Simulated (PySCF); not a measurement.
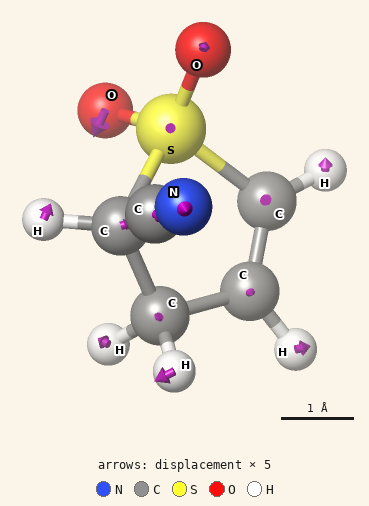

This is a relaxation of C$_{5}$H$_{5}$NO$_{2}$S. The starting structure is drawn; purple arrows show the displacements, 5 times their true length. The two geometries are superimposed by the best rigid fit.

Style: ball-and-stick. Shown from a free direction.

The start comes from GFN2-xTB.

Method: PySCF, PBE0-D3(BJ)/def2-SVP geometry optimisation, gas phase. 

### What happened in the run?

The energy falls by 2.91 kcal/mol in 7 geometry steps. An O atom moves most after the best rigid fit: 0.092 Å. Largest moves by element: O 0.092 Å, H 0.064 Å, N 0.050 Å, C 0.039 Å, S 0.021 Å. Near-neighbour distances that change, for instance: O–S 1.434 → 1.457 Å, C–S 1.793 → 1.772 Å, C–C 1.428 → 1.449 Å, C–H 1.070 → 1.091 Å. Among the angles between lasting bonds that change: O–S–O 118.0° → 121.2°, C–C–H 117.5° → 120.2°, S–C–H 107.2° → 104.7°. The run took of the order of 4 core-minutes on a shared host.
